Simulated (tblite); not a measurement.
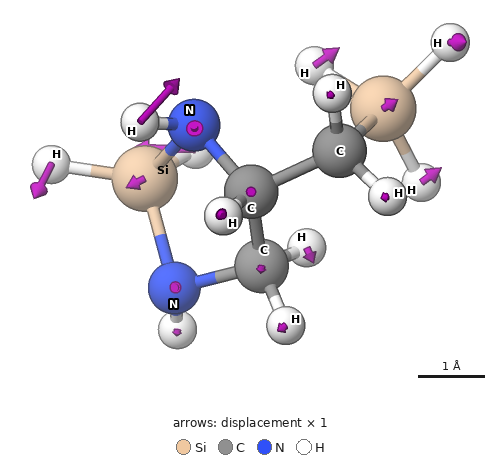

This is a relaxation of C3H12N2Si2. The starting structure is drawn; purple arrows show the displacements, at their true length. The two geometries are superimposed by the best rigid fit.

Style: ball-and-stick. Shown from a free direction.

Theory: GFN2-xTB geometry optimisation, gas phase in tblite. 

Q: Which element moves most?

A: Hydrogen: up to 1.05 Å, against 0.36 Å for nitrogen.

Q: What did the optimiser do to the structure, and how much energy did it gain?

A: An H atom moves most after the best rigid fit: 1.05 Å. Largest moves by element: H 1.05 Å, N 0.36 Å, Si 0.34 Å, C 0.13 Å. Among the contacts that change: N–Si 1.813 → 1.719 Å, H–N 1.071 → 1.006 Å, C–Si 1.862 → 1.904 Å, C–C 1.493 → 1.530 Å. Among the angles between lasting bonds that change: Si–N–H 102.0° → 123.9°, C–N–Si 96.7° → 111.5°, Si–N–H 111.3° → 123.6°. The energy falls by 0.956 eV in 88 geometry steps. The run took 1.2 s on 1 thread of Arm Neoverse N1 (shared host).
